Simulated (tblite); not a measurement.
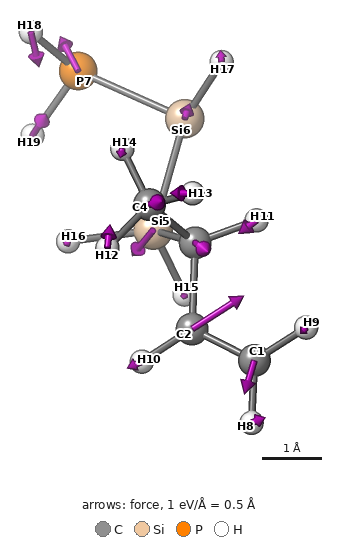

Starting geometry of C$_{4}$H$_{12}$PSi$_{2}$ (multiplicity 2) with the computed forces as purple arrows. Style: ball-and-stick. Shown from a free direction.

Theory: tblite 0.8.0, GFN2-xTB geometry optimisation, gas phase. 

Q: What follows when this structure is relaxed?

A: It isn't relaxed: the largest force vector, on a C atom, is 2.13 eV/Å. The final displacements have little in common with the starting forces (cosine between the two patterns 0.28). The largest move after the best rigid fit is that of an H atom, 3.07 Å. Largest moves by element: H 3.07 Å, Si 1.03 Å, C 0.60 Å, P 0.42 Å. Among the contacts that change: Si–Si 2.217 → 2.316 Å, C–Si 1.829 → 1.922 Å, H–P 1.456 → 1.383 Å, P–Si 2.198 → 2.237 Å. Bond angles that change, for instance: H–P–H 108.1° → 92.4°, Si–P–H 109.6° → 95.6°, Si–P–H 108.8° → 96.5°. Among other motions, groups turn about P–Si by about 130°, Si–Si by about 50°, C–C by about 35°. After 278 geometry steps the energy has fallen by 120.8 kJ/mol.

Cost: the GFN2-xTB geometry optimisation behind this (19 atoms in its input) took 9.2 s on one thread of AMD EPYC, with a peak memory of 0.18 GiB. The host was shared with other jobs.
